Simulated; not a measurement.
# C2H5AlO: trial inputs and their diagnosis

Aim: try 3 inputs for C2H5AlO as typed, read how each ends, and find what has to change.

Computed with an electronic-structure code, Gaussian basis. Level: the settings change from run to run.

### Step 1. The geometry

An earlier PBE0-D4 in a triple-zeta def2 set relaxation fixed the geometry.

9 atoms, charge 0, spin multiplicity 1.

Atoms are counted from 1 here; the program's logs count them from 0.

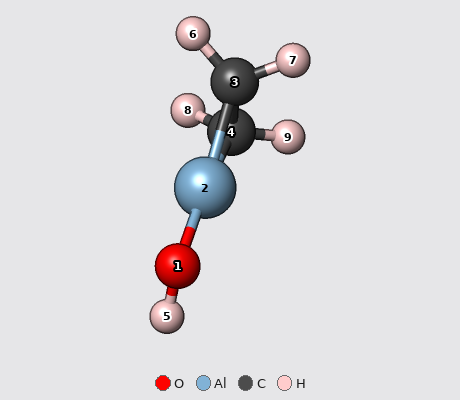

The structure; oxygen red, aluminium light blue, carbon dark grey, hydrogen pink; atoms are numbered from 1 in the order of the file.

### Step 2. Try 1

File in.yaml:

```yaml
crystal:
  periodic: [false, false, false]
  atoms:
    - {symbol: O, position_ang: [-0.446362, 1.463254, -2.087370]}
    - {symbol: Al, position_ang: [-0.117510, 0.519615, -0.728164]}
    - {symbol: C, position_ang: [1.005663, -0.111495, 0.649505]}
    - {symbol: C, position_ang: [-0.491950, -0.726277, 0.645547]}
    - {symbol: H, position_ang: [-1.289957, 1.472104, -2.536696]}
    - {symbol: H, position_ang: [1.785500, -0.854083, 0.486949]}
    - {symbol: H, position_ang: [1.237699, 0.471672, 1.539505]}
    - {symbol: H, position_ang: [-0.523985, -1.802259, 0.479122]}
    - {symbol: H, position_ang: [-1.070598, -0.478730, 1.534501]}
basis:
  gaussian: {orbitals: cc-pVDZ}
hamiltonian: {xc: {name: CAM-B3LYP}}
outputs: {forces: true}
```

On the command line:

```sh
dft run in.yaml --threads 2 --pin off --events-out ev --progress --plain --max-ram 4352MiB
```

Log:

```text
Error: YAML parse error: error: line 16 column 1: unknown field `outputs`, expected one of crystal, accuracy, basis, kpoints, hamiltonian, magnetization, projection, total_charge, correlation, batch, efield, external_charges, scf, relax, neb, saddle, md, ramp, phonons, dielectric, real_time, elastic, magnetic_configurations, gw, evaluate, workflow, output, checkpoint, execution
  --> <input>:16:1
   |
14 |   gaussian: {orbitals: cc-pVDZ}
15 | hamiltonian: {xc: {name: CAM-B3LYP}}
16 | outputs: {forces: true}
   | ^ unknown field `outputs`, expected one of crystal, accuracy, basis, kpoints, hamiltonian, magnetization, projection, total_charge, correlation, batch, efield, external_charges, scf, relax, neb, saddle, md, ramp, phonons, dielectric, real_time, elastic, magnetic_configurations, gw, evaluate, workflow, output, checkpoint, execution
```

Wall time 0.05 s (2 threads of AMD EPYC 9R45, shared host).

**Diagnosis.** The program refused the input. The input holds a key that doesn't belong there. Fix: remove the key, or spell it as the input reference has it.

### Step 3. Try 2

File in.yaml:

```yaml
crystal:
  periodic: [false, false, false]
  atoms:
    - {symbol: O, position_ang: [-0.390263, 1.461421, -2.123009]}
    - {symbol: Al, position_ang: [-0.115988, 0.435410, -0.762779]}
    - {symbol: C, position_ang: [1.070913, 0.018013, 0.724524]}
    - {symbol: C, position_ang: [-0.383942, -0.612118, 0.688965]}
    - {symbol: H, position_ang: [-1.474657, 1.527994, -2.424919]}
    - {symbol: H, position_ang: [1.759039, -0.815183, 0.666738]}
    - {symbol: H, position_ang: [1.309656, 0.472918, 1.565600]}
    - {symbol: H, position_ang: [-0.513785, -1.777171, 0.561482]}
    - {symbol: H, position_ang: [-1.185907, -0.427717, 1.462465]}
basis:
  gaussian: {orbitals: def2-mTZVP, point_charges: [{charge: -1.00, position_ang: [5.558, 0.169, -0.048]}]}
hamiltonian: {xc: {name: CCSD(T)}}
accuracy: high
output: {forces: true}
```

The command is unchanged.

Log:

```text
Error: YAML parse error: error: line 15 column 19: hamiltonian.xc: no functional is named "CCSD(T)"; the names, which are not case-sensitive, are SVWN5, SPW92, PBE, PBE0, PBEsol, revPBE, revPBE0, RPBE, rPW86-PBE, HSE06, wPBEh, LC-wPBE, HISS, HF, BLYP, B3LYP, B3LYP5, BHLYP, CAM-B3LYP, r2SCAN, r2SCANh, r2SCAN0, r2SCAN50, B97, wB97, wB97X, wB97X-V, B97M-V, wB97M-V, B2PLYP, B2GP-PLYP, PBE0-DH, PBE-QIDH
  --> <input>:15:19
   |
13 | basis:
14 |   gaussian: {orbitals: def2-mTZVP, point_charges: [{charge: -1.00, position_ang: [5…
15 | hamiltonian: {xc: {name: CCSD(T)}}
   |                   ^ hamiltonian.xc: no functional is named "CCSD(T)"; the names, which are not case-sensitive, are SVWN5, SPW92, PBE, PBE0, PBEsol, revPBE, revPBE0, RPBE, rPW86-PBE, HSE06, wPBEh, LC-wPBE, HISS, HF, BLYP, B3LYP, B3LYP5, BHLYP, CAM-B3LYP, r2SCAN, r2SCANh, r2SCAN0, r2SCAN50, B97, wB97, wB97X, wB97X-V, B97M-V, wB97M-V, B2PLYP, B2GP-PLYP, PBE0-DH, PBE-QIDH
16 | accuracy: high
17 | output: {forces: true}
   |
```

Run time: 0.05 s. Hardware: 2 threads of AMD EPYC 9R45, shared host.

**Diagnosis.** Refused before any calculation. The method's name isn't one that the program takes here. Its coordinates are also moved off the relaxed structure. Cure: set xc to hf, put the coupled-cluster method under correlation, and drop any dispersion key, and remove the point charge.

### Step 4. Try 3

File in.yaml:

```yaml
crystal:
  periodic: [false, false, false]
  atoms:
    - {symbol: O, position_ang: [-0.446362, 1.463254, -2.087370]}
    - {symbol: Al, position_ang: [-0.117510, 0.519615, -0.728164]}
    - {symbol: C, position_ang: [1.005663, -0.111495, 0.649505]}
    - {symbol: C, position_ang: [-0.491950, -0.726277, 0.645547]}
    - {symbol: H, position_ang: [-1.289957, 1.472104, -2.536696]}
    - {symbol: H, position_ang: [1.785500, -0.854083, 0.486949]}
    - {symbol: H, position_ang: [1.237699, 0.471672, 1.539505]}
    - {symbol: H, position_ang: [-0.523985, -1.802259, 0.479122]}
    - {symbol: H, position_ang: [-1.070598, -0.478730, 1.534501]}
basis:
  gaussian: {orbitals: "6-31++G**", nuclear_model: gaussian}
hamiltonian: {xc: {name: PBE1PBE}}
accuracy: high
scf: {lower_state_search: off}
```

Launched as before.

Log:

```text
Error: YAML parse error: error: line 15 column 19: hamiltonian.xc: no functional is named "PBE1PBE"; the names, which are not case-sensitive, are SVWN5, SPW92, PBE, PBE0, PBEsol, revPBE, revPBE0, RPBE, rPW86-PBE, HSE06, wPBEh, LC-wPBE, HISS, HF, BLYP, B3LYP, B3LYP5, BHLYP, CAM-B3LYP, r2SCAN, r2SCANh, r2SCAN0, r2SCAN50, B97, wB97, wB97X, wB97X-V, B97M-V, wB97M-V, B2PLYP, B2GP-PLYP, PBE0-DH, PBE-QIDH
  --> <input>:15:19
   |
13 | basis:
14 |   gaussian: {orbitals: "6-31++G**", nuclear_model: gaussian}
15 | hamiltonian: {xc: {name: PBE1PBE}}
   |                   ^ hamiltonian.xc: no functional is named "PBE1PBE"; the names, which are not case-sensitive, are SVWN5, SPW92, PBE, PBE0, PBEsol, revPBE, revPBE0, RPBE, rPW86-PBE, HSE06, wPBEh, LC-wPBE, HISS, HF, BLYP, B3LYP, B3LYP5, BHLYP, CAM-B3LYP, r2SCAN, r2SCANh, r2SCAN0, r2SCAN50, B97, wB97, wB97X, wB97X-V, B97M-V, wB97M-V, B2PLYP, B2GP-PLYP, PBE0-DH, PBE-QIDH
16 | accuracy: high
17 | scf: {lower_state_search: off}
   |
```

Wall time 0.05 s (2 threads of AMD EPYC 9R45, shared host).

**Diagnosis.** The program refused the input. The method's name isn't one that the program takes here. To mend it, name a functional that the program knows.

### Step 5. How the tries ended

```
try               level    ended                                                    cause    time
  1   CAM-B3LYP/cc-pVDZ  refused          the input holds a key that doesn't belong there  0.05 s
  2  CCSD(T)/def2-mTZVP  refused  the method's name isn't one that the program takes here  0.05 s
  3   PBE1PBE/6-31++G**  refused  the method's name isn't one that the program takes here  0.05 s
```

3 refused. A refusal costs next to no computing time.
